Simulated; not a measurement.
# MgB4C: from a guess to a relaxed structure, part 3 of 4

Where does this trial cell of MgB4C go when cell and atoms are let free?

DFT PBE, scalar-relativistic, plane waves, PAW. Earlier steps stand in the parts before.

## Step 4: Full relaxation

The end of the coarse run is made exact in the group found at a tolerance of 0.06 Å and reduced to its primitive cell.

input.yaml reads:

```yaml
crystal:
  lattice:
    - [2.8624376692, -4.3268367239, 0.0]
    - [2.8624376692, 4.3268367239, 0.0]
    - [0.0, 0.0, 3.6219496683]
  atoms:
    - { symbol: Mg, position: [0.0, 0.0, 0.5] }
    - { symbol: B, position: [0.7893525221, 0.2106474779, 0.7730837691] }
    - { symbol: B, position: [0.2106474779, 0.7893525221, 0.7730837691] }
    - { symbol: B, position: [0.7893525221, 0.2106474779, 0.2269162309] }
    - { symbol: B, position: [0.2106474779, 0.7893525221, 0.2269162309] }
    - { symbol: C, position: [0.0, 0.0, 0.0] }
basis:
  ecutwfc: 420
kpoints:
  mp_grid: { grid: [8, 8, 10] }
hamiltonian:
  xc: pbe
scf:
  occupations: { method: gaussian, width: 0.1 }
output:
  forces: true
  stress: true
  eigenvalues: true
  write_density: true
  write_potential: true
  elf: true
  volumetric_format: npy
relax:
  adjacent_minimum: "off"
  f_tol: 0.01
  max_steps: 80
  cell: { stress_tol: 0.05 }
```

Command:

```
> dft run input.yaml --threads 1 --pin off --max-ram 2048MiB --backend cpu --events-out ev --progress --plain --runs-dir out
```

Standard output:

```text
Warning: RAYON_NUM_THREADS=1 ignored (pool sized by the plan → 1); use --threads N
[... 10 set-up lines as earlier in the session ...]
Crystal: 6 atoms, lattice volume = 89.718 Å³
Basis set: ecut = 420 eV, 1751 PW (Γ), exchange–correlation on 72×72×50 points (8 copies of the dense FFT grid, shifted against one another)
Bands: 19, of which v1, the nominal top of the filled ones, is band 13 counted from 1 (12 counted from 0)
[... 1 set-up line as earlier in the session ...]
Space group: Cmmm (ITA 65), of the structure as read, at distance tolerance 4.5e-5 Å
k-points: 126 of 640
[... 10 set-up lines as earlier in the session ...]
SCF iter   1: F=—  HF=-2787.576448 eV  |F-HF|=—  |Δ(HF+E_count)|=         —  Δρ=9.11e-3  dr2=7.47e-2  ethr=1.77e-3  ⟨swp⟩=5.5  Hψ=12421  notcnv=0
preconditioner: auto → LDOS  [metal: Δε(μ)=0.041 eV  Ē_g=8.279 eV  σ=0.100 eV  W_gap=0.23  n_scr=18 (ndim 8)  ℏωp=16.6 eV  f_vac=0.109  D(μ)=1.34/eV (n_scr^D=6)  β→1.0]
SCF iter   2: F=—  HF=-2787.567269 eV  |F-HF|=—  |Δ(HF+E_count)|=   9.18e-3  Δρ=3.57e-3  dr2=2.19e-2  ethr=2.87e-4  ⟨swp⟩=2.1  Hψ=4674  notcnv=0  defer=157
SCF iter   3: F=—  HF=-2787.564489 eV  |F-HF|=—  |Δ(HF+E_count)|=   2.78e-3  Δρ=1.35e-3  dr2=2.99e-3  ethr=8.42e-5  ⟨swp⟩=2.1  Hψ=3174  notcnv=0  defer=157
SCF iter   4: F=—  HF=-2787.564111 eV  |F-HF|=—  |Δ(HF+E_count)|=   3.78e-4  Δρ=2.12e-4  dr2=8.03e-5  ethr=1.15e-5  ⟨swp⟩=2.0  Hψ=2893  notcnv=0  defer=157
SCF iter   5: F=—  HF=-2787.564121 eV  |F-HF|=—  |Δ(HF+E_count)|=   1.02e-5  Δρ=6.49e-5  dr2=4.73e-6  ethr=3.09e-7  ⟨swp⟩=2.0  Hψ=3149  notcnv=0  defer=157
SCF iter   6: F=-2787.564123 eV  HF=-2787.564122 eV  |F-HF|=8.05e-8  |Δ(HF+E_count)|=   1.40e-6  Δρ=1.02e-5  dr2=9.91e-8  ethr=3.85e-10  ⟨swp⟩=13.0  Hψ=19142  notcnv=0
SCF 1 converged in 6 iterations: F = -2787.564123 eV  dr2 = 9.91e-8
relax step   1: F+E_penalty+E_count = -2787.56412251 eV  Δ(F+E_penalty+E_count) = +0.000e0 eV  max|allowed force component| = 4.893e-2 eV/Å  Δτ_max = 0.0000 Å  P = +0.089 GPa  Ω = 89.718 Å³  (6 SCF iters, dr2 threshold 1.00e-7 eV, accepted)
[... from here on, the SCF cycles and remarks between the steps are left out, and one step in 2 is shown ...]
relax step   2: F+E_penalty+E_count = -2787.56925750 eV  Δ(F+E_penalty+E_count) = -5.135e-3 eV  max|allowed force component| = 6.621e-2 eV/Å  Δτ_max = 0.0058 Å  P = +0.104 GPa  Ω = 88.844 Å³  energy of the carried Pulay correction = +7.863e-4 eV  (5 SCF iters, dr2 threshold 6.00e-7 eV, accepted)
relax step   4: F+E_penalty+E_count = -2787.62649215 eV  Δ(F+E_penalty+E_count) = -3.254e-2 eV  max|allowed force component| = 1.563e-1 eV/Å  Δτ_max = 0.0014 Å  P = +0.691 GPa  Ω = 81.106 Å³  energy of the carried Pulay correction = +8.105e-3 eV  (8 SCF iters, dr2 threshold 6.00e-7 eV, accepted)
relax step   6: F+E_penalty+E_count = -2787.71783525 eV  Δ(F+E_penalty+E_count) = -4.894e-2 eV  max|allowed force component| = 6.860e-1 eV/Å  Δτ_max = 0.0268 Å  P = +0.783 GPa  Ω = 75.600 Å³  energy of the carried Pulay correction = +1.373e-2 eV  (5 SCF iters, dr2 threshold 6.00e-7 eV, accepted)
relax step   8: F+E_penalty+E_count = -2787.89466763 eV  Δ(F+E_penalty+E_count) = -8.847e-2 eV  max|allowed force component| = 1.429e-1 eV/Å  Δτ_max = 0.0294 Å  P = +1.687 GPa  Ω = 70.036 Å³  energy of the carried Pulay correction = +1.981e-2 eV  (7 SCF iters, dr2 threshold 6.00e-7 eV, accepted)
relax step  10: F+E_penalty+E_count = -2788.67677960 eV  Δ(F+E_penalty+E_count) = -5.923e-1 eV  max|allowed force component| = 8.160e-2 eV/Å  Δτ_max = 0.0149 Å  P = +5.755 GPa  Ω = 62.871 Å³  energy of the carried Pulay correction = +2.830e-2 eV  (6 SCF iters, dr2 threshold 6.00e-7 eV, accepted)
relax step  12: F+E_penalty+E_count = -2789.71206258 eV  Δ(F+E_penalty+E_count) = -3.959e-1 eV  max|allowed force component| = 3.791e-1 eV/Å  Δτ_max = 0.0185 Å  P = +14.488 GPa  Ω = 55.233 Å³  energy of the carried Pulay correction = +3.827e-2 eV  (8 SCF iters, dr2 threshold 6.00e-7 eV, accepted)
relax step  14: F+E_penalty+E_count = -2790.70014476 eV  Δ(F+E_penalty+E_count) = -3.688e-1 eV  max|allowed force component| = 4.874e-1 eV/Å  Δτ_max = 0.0223 Å  P = -0.955 GPa  Ω = 58.257 Å³  energy of the carried Pulay correction = +3.420e-2 eV  (7 SCF iters, dr2 threshold 6.00e-7 eV, accepted)
relax step  16: F+E_penalty+E_count = -2791.31487513 eV  Δ(F+E_penalty+E_count) = -3.423e-1 eV  max|allowed force component| = 5.074e-1 eV/Å  Δτ_max = 0.0819 Å  P = +0.122 GPa  Ω = 58.459 Å³  energy of the carried Pulay correction = +3.393e-2 eV  (7 SCF iters, dr2 threshold 6.00e-7 eV, accepted)
relax step  18: F+E_penalty+E_count = -2792.11662814 eV  Δ(F+E_penalty+E_count) = -3.684e-1 eV  max|allowed force component| = 1.227e0 eV/Å  Δτ_max = 0.0556 Å  P = +5.916 GPa  Ω = 56.894 Å³  energy of the carried Pulay correction = +3.601e-2 eV  (7 SCF iters, dr2 threshold 6.00e-7 eV, accepted)
relax step  20: F+E_penalty+E_count = -2792.93095371 eV  Δ(F+E_penalty+E_count) = -3.197e-1 eV  max|allowed force component| = 5.423e-1 eV/Å  Δτ_max = 0.0693 Å  P = +4.340 GPa  Ω = 57.260 Å³  energy of the carried Pulay correction = +3.552e-2 eV  (7 SCF iters, dr2 threshold 6.00e-7 eV, accepted)
relax step  22: F+E_penalty+E_count = -2793.07749099 eV  Δ(F+E_penalty+E_count) = -2.130e-2 eV  max|allowed force component| = 2.532e-1 eV/Å  Δτ_max = 0.0264 Å  P = -0.238 GPa  Ω = 58.789 Å³  energy of the carried Pulay correction = +3.350e-2 eV  (6 SCF iters, dr2 threshold 6.00e-7 eV, accepted)
relax step  24: F+E_penalty+E_count = -2793.10494220 eV  Δ(F+E_penalty+E_count) = -8.998e-4 eV  max|allowed force component| = 3.308e-2 eV/Å  Δτ_max = 0.0028 Å  P = -0.071 GPa  Ω = 58.745 Å³  energy of the carried Pulay correction = +3.356e-2 eV  (5 SCF iters, dr2 threshold 6.00e-7 eV, accepted)
relax step  26: F+E_penalty+E_count = -2793.10505281 eV  Δ(F+E_penalty+E_count) = +2.261e-5 eV  max|allowed force component| = 1.659e-3 eV/Å  Δτ_max = 0.0007 Å  P = -0.032 GPa  Ω = 58.759 Å³  energy of the carried Pulay correction = +3.354e-2 eV  (4 SCF iters, dr2 threshold 9.57e-8 eV, accepted)
relax step  28: F+E_penalty+E_count = -2793.53381639 eV  Δ(F+E_penalty+E_count) = -4.287e-1 eV  max|allowed force component| = 5.675e-3 eV/Å  Δτ_max = 0.0000 Å  P = +4.380 GPa  Ω = 58.746 Å³  stress off target by 1.31e1 GPa  SCF on the basis re-selected at this cell (its energy is not comparable with the rows above)  (8 SCF iters)
relax step  30: F+E_penalty+E_count = -2793.73355746 eV  Δ(F+E_penalty+E_count) = -7.588e-2 eV  max|allowed force component| = 4.351e-2 eV/Å  Δτ_max = 0.0239 Å  P = +1.273 GPa  Ω = 61.307 Å³  energy of the carried Pulay correction = -4.049e-3 eV  (6 SCF iters, dr2 threshold 6.00e-7 eV, accepted)
relax step  32: F+E_penalty+E_count = -2793.83547057 eV  Δ(F+E_penalty+E_count) = -5.740e-2 eV  max|allowed force component| = 4.729e-1 eV/Å  Δτ_max = 0.0047 Å  P = +3.007 GPa  Ω = 61.820 Å³  energy of the carried Pulay correction = -4.594e-3 eV  (6 SCF iters, dr2 threshold 6.00e-7 eV, accepted)
relax step  34: F+E_penalty+E_count = -2794.12607037 eV  Δ(F+E_penalty+E_count) = -1.680e-1 eV  max|allowed force component| = 5.536e-1 eV/Å  Δτ_max = 0.0216 Å  P = +0.792 GPa  Ω = 62.532 Å³  energy of the carried Pulay correction = -5.455e-3 eV  (7 SCF iters, dr2 threshold 6.00e-7 eV, accepted)
relax step  36: F+E_penalty+E_count = -2794.64485772 eV  Δ(F+E_penalty+E_count) = -2.705e-1 eV  max|allowed force component| = 5.619e-1 eV/Å  Δτ_max = 0.0407 Å  P = -0.050 GPa  Ω = 60.839 Å³  energy of the carried Pulay correction = -2.347e-3 eV  (6 SCF iters, dr2 threshold 6.00e-7 eV, accepted)
relax step  38: F+E_penalty+E_count = -2794.85678474 eV  Δ(F+E_penalty+E_count) = -1.824e-1 eV  max|allowed force component| = 5.435e-1 eV/Å  Δτ_max = 0.0362 Å  P = -6.076 GPa  Ω = 60.791 Å³  energy of the carried Pulay correction = -2.202e-3 eV  (7 SCF iters, dr2 threshold 6.00e-7 eV, accepted)
relax step  40: F+E_penalty+E_count = -2794.94340536 eV  Δ(F+E_penalty+E_count) = +7.479e-3 eV  max|allowed force component| = 4.492e-1 eV/Å  Δτ_max = 0.0467 Å  P = +2.546 GPa  Ω = 56.548 Å³  energy of the carried Pulay correction = +5.099e-3 eV  (6 SCF iters, dr2 threshold 6.00e-7 eV, rejected (line search))
relax step  42: F+E_penalty+E_count = -2794.99876101 eV  Δ(F+E_penalty+E_count) = -1.473e-3 eV  max|allowed force component| = 9.681e-3 eV/Å  Δτ_max = 0.0079 Å  P = +0.022 GPa  Ω = 57.926 Å³  energy of the carried Pulay correction = +2.717e-3 eV  (5 SCF iters, dr2 threshold 6.00e-7 eV, accepted)
relax step  44: F+E_penalty+E_count = -2794.99879962 eV  Δ(F+E_penalty+E_count) = +4.033e-5 eV  max|allowed force component| = 3.086e-4 eV/Å  Δτ_max = 0.0007 Å  P = -0.003 GPa  Ω = 57.930 Å³  energy of the carried Pulay correction = +2.711e-3 eV  (4 SCF iters, dr2 threshold 7.55e-8 eV, accepted)
relax step  46: F+E_penalty+E_count = -2795.10366069 eV  Δ(F+E_penalty+E_count) = -4.588e-3 eV  max|allowed force component| = 2.753e-2 eV/Å  Δτ_max = 0.0029 Å  P = +0.395 GPa  Ω = 58.295 Å³  energy of the carried Pulay correction = -5.810e-4 eV  (5 SCF iters, dr2 threshold 6.00e-7 eV, accepted)
relax step  48: F+E_penalty+E_count = -2795.10398008 eV  Δ(F+E_penalty+E_count) = -1.358e-4 eV  max|allowed force component| = 1.231e-3 eV/Å  Δτ_max = 0.0033 Å  P = -0.010 GPa  Ω = 58.465 Å³  energy of the carried Pulay correction = -8.524e-4 eV  (4 SCF iters, dr2 threshold 1.09e-7 eV, accepted)
relax step  49: F+E_penalty+E_count = -2795.10488092 eV  Δ(F+E_penalty+E_count) = -9.008e-4 eV  max|allowed force component| = 8.923e-4 eV/Å  Δτ_max = 0.0000 Å  P = +0.011 GPa  Ω = 58.465 Å³  stress off target by 3.28e-2 GPa  SCF on the basis re-selected at this cell (its energy is not comparable with the rows above)  (6 SCF iters)
[... 1 line left out ...]
SCF converged after 6 iterations
Free energy (F): -2795.104881 eV
Harris-Foulkes:  -2795.104881 eV  (|F-HF|=3.18e-12)
Internal energy: -2795.099187 eV  (E = F + TS)
E sigma→0 (E₀):  -2795.102034 eV
Entropy (-TS):   -0.005694 eV (-0.949 meV/atom)
Fermi energy:    7.590236 eV
--- Per-component energies (eV) ---
  E_band       = -313.283027
  E_kinetic    = 356.023933
  E_local      = -1807.422255  (includes V_loc(G=0)·N_el)
  E_nonlocal   = 169.809887
  E_hartree    = 629.576396
  E_xc         = -203.606701
  E_vxc        = -246.955919  (∫ρ·V_xc dr)
  E_paw        = -705.208883  (= ΣΔE_a)
  E_vpaw       = -43.891509  (= ΣTr[D̂ρ^β])
  E_aug_tail   = -0.000002  (compensation charges beyond the density's cutoff)
  E_ewald      = -1234.271562
  E_smearing   = -0.005694  (= −TS)
  E_closure    = -0.000000  (closes the sum)
  Σ components = -2795.104881   (vs F -2795.104881, Δ=0.00e0)
--- Forces (eV/Å), atoms counted from 1 ---
  atom   1  Mg    -0.00000000     0.00000000     0.00000000
  atom   2  B      0.00000000    -0.00089230     0.00076000
  atom   3  B     -0.00000000     0.00089230     0.00076000
  atom   4  B      0.00000000    -0.00089230    -0.00076000
  atom   5  B     -0.00000000     0.00089230    -0.00076000
  atom   6  C      0.00000000    -0.00000000     0.00000000
  max |Σ_I F_I| component: 2.60e-18 eV/Å
--- Stress (GPa, compression-positive) ---
       -0.000804       0.000000       0.000000
        0.000000       0.001300       0.000000
        0.000000       0.000000       0.032815
  P = ⅓ Tr σ = 0.0111 GPa (0.111 kbar)
--- Band table (eV; the first three rows and the last of 126) ---
  k-point 0: bands = ["-68.1285", "-34.9450", "-34.9246", "-34.7556", "-8.0118", "-3.8872", "-0.9063", "2.6128", "4.3170", "5.3863", "7.3857", "7.4125", "7.5771", "8.5327", "9.4148", "14.2984", "14.5079", "14.5764", "15.8011"]
  k-point 1: bands = ["-68.1285", "-34.9450", "-34.9246", "-34.7556", "-8.0100", "-3.9123", "-0.8263", "2.5048", "4.3171", "5.4171", "7.0469", "7.4126", "8.0031", "8.5363", "9.4096", "14.2995", "14.5021", "14.5758", "15.8049"]
  k-point 2: bands = ["-68.1285", "-34.9450", "-34.9246", "-34.7556", "-8.0051", "-3.9749", "-0.6014", "2.2113", "4.3171", "5.4971", "6.7174", "7.4127", "8.5457", "8.5664", "9.3962", "14.3026", "14.4869", "14.5741", "15.8151"]
  k-point 125: bands = ["-68.1266", "-34.9503", "-34.9503", "-34.7522", "-6.0601", "-2.3058", "-2.0853", "0.5292", "3.7924", "4.2354", "4.4390", "5.6133", "6.9907", "7.0045", "12.0046", "12.1014", "13.2562", "14.0041", "14.4984"]
--- Relaxed structure (46 steps of the walk, 45 accepted, 3 SCFs on fresh bases) ---
  F+E_penalty+E_count = -2795.10488092 eV   max|allowed force component| = 8.923e-4 eV/Å   (the final SCF, on the basis selected at the relaxed cell)
  cell:  # Å, volume = 58.4648 Å³
    - [1.5167545864185972, -2.8131843633234443, -1.0898110883544252e-31]
    - [1.5167545864185972, 2.8131843633234443, 1.132760041671689e-31]
    - [-2.4928309632597948e-33, 9.302454981378783e-32, 6.850946831240712]
  atoms:
    - { symbol: Mg, position: [-6.494099060492381e-19, 6.49409906049226e-19, 0.5] }
    - { symbol: B, position: [0.8394101207596665, 0.16058987924033324, 0.8132629901615264] }
    - { symbol: B, position: [0.16058987924033324, 0.8394101207596665, 0.8132629901615264] }
    - { symbol: B, position: [0.8394101207596665, 0.16058987924033324, 0.18673700983847327] }
    - { symbol: B, position: [0.16058987924033324, 0.8394101207596665, 0.18673700983847327] }
    - { symbol: C, position: [-6.494099060492303e-19, 6.4940990604923395e-19, -1.2472589256446668e-19] }
```

Wall time 4.8 min (1 thread of Intel Xeon 6975P-C (Granite Rapids), shared host); peak memory 0.51 GiB.

The steps of the relaxation:

```
step  E - E(step 1) (eV/cell)  largest force component (eV/Å)  pressure (GPa)  volume (Å³)
   1                   0.0000                          0.0489            0.09        89.72
   2                  -0.0051                          0.0662            0.10        88.84
   3                  -0.0298                          0.1215           -0.16        85.16
   4                  -0.0624                          0.1563            0.69        81.11
   5                  -0.1048                          0.2096            0.51        77.91
   6                  -0.1537                          0.6860            0.78        75.60
   7                  -0.2421                          0.1886            0.74        72.85
   8                  -0.3305                          0.1429            1.69        70.04
   9                  -0.5203                          0.2161            4.48        66.57
  10                  -1.1127                          0.0816            5.76        62.87
  11                  -1.7520                          0.2353            9.86        58.81
  12                  -2.1479                          0.3791           14.49        55.23
  13                  -2.7672                          0.7242           -0.41        58.48
  14                  -3.1360                          0.4874           -0.96        58.26
  15                  -3.4085                          0.4232           -0.13        58.09
  16                  -3.7508                          0.5074            0.12        58.46
  17                  -4.1841                          0.7014            2.69        57.98
  18                  -4.5525                          1.2269            5.92        56.89
  19                  -5.0472                          0.8202            3.85        57.03
  20                  -5.3668                          0.5423            4.34        57.26
  21                  -5.4921                          0.4932            1.81        57.97
  22                  -5.5134                          0.2532           -0.24        58.79
  23                  -5.5399                          0.1221            0.08        58.78
  24                  -5.5408                          0.0331           -0.07        58.74
  25                  -5.5410                          0.0133            0.13        58.71
  26                  -5.5409                          0.0017           -0.03        58.76
  27                  -5.5409                          0.0004            0.00        58.75
  28                  -5.9697                          0.0057            4.38        58.75
  29                  -6.0936                          0.0424            2.51        60.11
  30                  -6.1694                          0.0435            1.27        61.31
  31                  -6.2139                          0.0504            0.29        62.31
  32                  -6.2713                          0.4729            3.01        61.82
  33                  -6.3940                          0.3407            0.68        62.68
  34                  -6.5619                          0.5536            0.79        62.53
  35                  -6.8103                          0.6596            0.70        61.86
  36                  -7.0807                          0.5619           -0.05        60.84
  37                  -7.1102                          0.7451            0.65        56.58
  38                  -7.2927                          0.5435           -6.08        60.79
  39                  -7.3868                          0.6333            2.89        57.63
  40                  -7.3793                          0.4492            2.55        56.55
  41                  -7.4332                          0.0578           -0.09        57.83
  42                  -7.4346                          0.0097            0.02        57.93
  43                  -7.4347                          0.0051            0.09        57.89
  44                  -7.4347                          0.0003            0.00        57.93
  45                  -7.5349                          0.0059            1.24        57.93
  46                  -7.5395                          0.0275            0.40        58.29
  47                  -7.5397                          0.0368            0.11        58.43
  48                  -7.5399                          0.0012           -0.01        58.46
  49                  -7.5408                          0.0009            0.01        58.46
```

Step 1 is the start. Steps 28, 45, 49 each repeat the geometry before them on a plane-wave basis chosen anew, so the energy can jump there without any move. Step 40 was tried and not accepted.

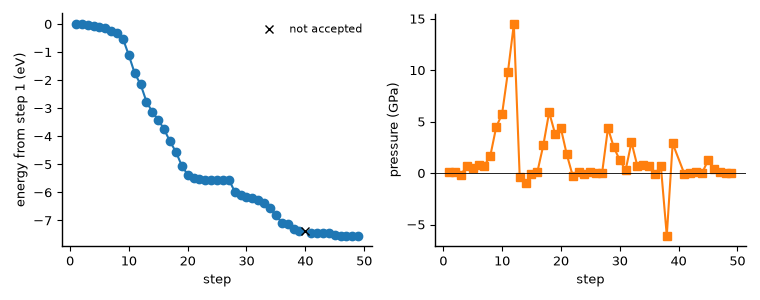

Energy and pressure along the relaxation.

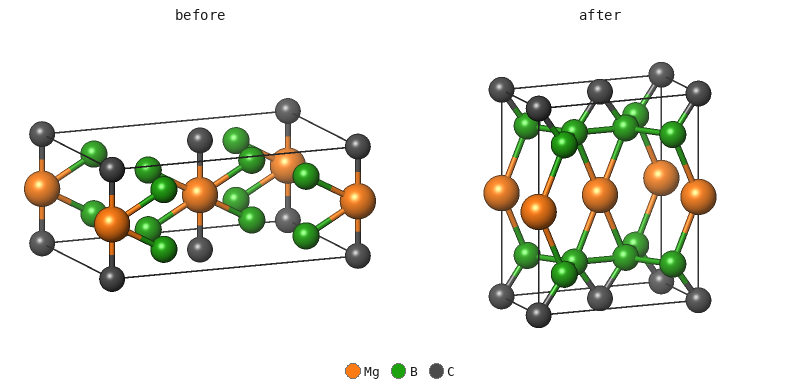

Before and after, at one scale.

Lengths and angles in the start's conventional setting:

|  | before | after | change |
| --- | --- | --- | --- |
| a (Å) | 5.725 | 3.034 | -47.0 % |
| b (Å) | 8.654 | 5.626 | -35.0 % |
| c (Å) | 3.622 | 6.851 | +89.2 % |
| volume (Å³/atom) | 14.95 | 9.74 | -34.8 % |
| shortest distance (Å) | 1.644 | 1.566 | -4.7 % |
| space group (0.01 Å) | Cmmm | Cmmm | same |

Forces and stress were held to the start's 8 operations: a distortion of lower symmetry was not tested.

Axes a, b and c in the maps are those of this run's conventional cell (a, b, c = 3.034, 5.626, 6.851 Å).

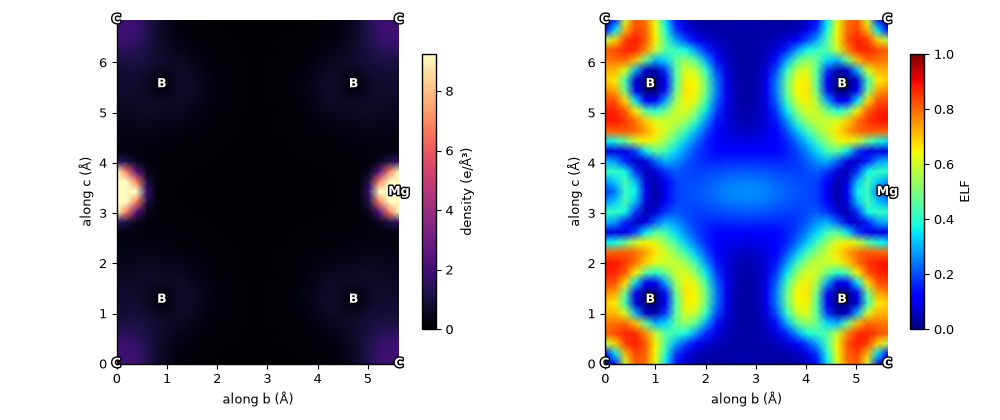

Density (left) and ELF (right) in a lattice plane of the grid's cell (edges 5.63 and 6.85 Å, at 0.000 of the third edge), which holds Mg and B and C. Only atoms in the plane are labelled; the density scale stops at 9.24 e/Å³. Both are smooth fields of the valence electrons: close to the nuclei they are not physical.

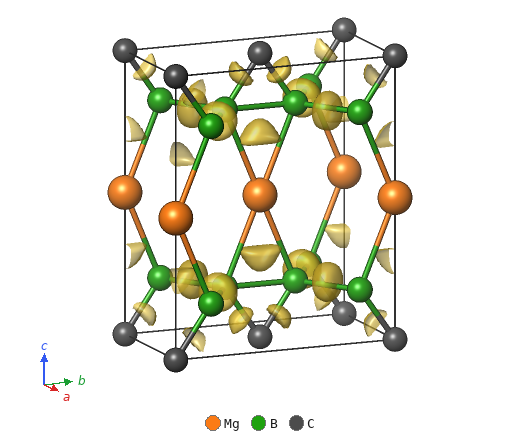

Surface of ELF = 0.83, drawn in one cell.

Outside the cores ELF peaks at 0.94 on the B–B line, 0.9 Å from B; 0.89 between the atoms, 1.2 Å from B; 0.88 on the C–B line, 0.7 Å from C.

## Step 5: A run with other settings

input.yaml reads:

```yaml
crystal:
  lattice:
    - [1.5167545864, -2.8131843633, 0.0]
    - [1.5167545864, 2.8131843633, 0.0]
    - [0.0, 0.0, 6.8509468312]
  atoms:
    - { symbol: Mg, position: [0.0, 0.0, 0.5] }
    - { symbol: B, position: [0.8394101208, 0.1605898792, 0.8132629902] }
    - { symbol: B, position: [0.1605898792, 0.8394101208, 0.8132629902] }
    - { symbol: B, position: [0.8394101208, 0.1605898792, 0.1867370098] }
    - { symbol: B, position: [0.1605898792, 0.8394101208, 0.1867370098] }
    - { symbol: C, position: [0.0, 0.0, 0.0] }
basis:
  ecutwfc: 420
kpoints:
  mp_grid: { grid: [8, 8, 10] }
hamiltonian:
  xc: pbe
  hubbard: { sites: [{ species: C, l: p, u_eff: -5.0 }] }
scf:
  occupations: { method: gaussian, width: 0.1 }
  max_iter: 50
output:
  forces: true
  eigenvalues: true
  stress: true
```

Command:

```
> dft run input.yaml --threads 1 --pin off --max-ram 2048MiB --backend cpu --events-out ev --progress --plain --runs-dir out
```

Standard output, shortened:

```text
Warning: RAYON_NUM_THREADS=1 ignored (pool sized by the plan → 1); use --threads N
Mg: projections on atomic orbitals take those of the free atom [He] 2s2 2p6 3s2, of charge +0.00 (hamiltonian.pseudopotentials.projection_atoms); the dataset's partial waves leave at most 2.0e-8 of an orbital's norm unspanned inside its sphere
[...]
--- Stress (GPa, compression-positive) ---
       -0.376783       0.000000      -0.000000
        0.000000       0.771359      -0.000000
       -0.000000      -0.000000      -0.057098
  P = ⅓ Tr σ = 0.1125 GPa (1.125 kbar)
--- Band table (eV; the first three rows and the last of 126) ---
  k-point 0: bands = ["-68.1394", "-34.9559", "-34.9352", "-34.7667", "-7.9921", "-3.8320", "-0.9195", "2.6404", "4.6085", "5.3766", "7.2123", "7.3696", "7.5687", "8.5154", "9.3927", "14.2833", "14.5021", "14.5624", "15.7844"]
[...]
Occupation matrices written to <dir>
```

Run time: 6.7 s. Hardware: 1 thread of Intel Xeon 6975P-C (Granite Rapids), shared host; peak memory 0.53 GiB.

[end of part 3 of 4]
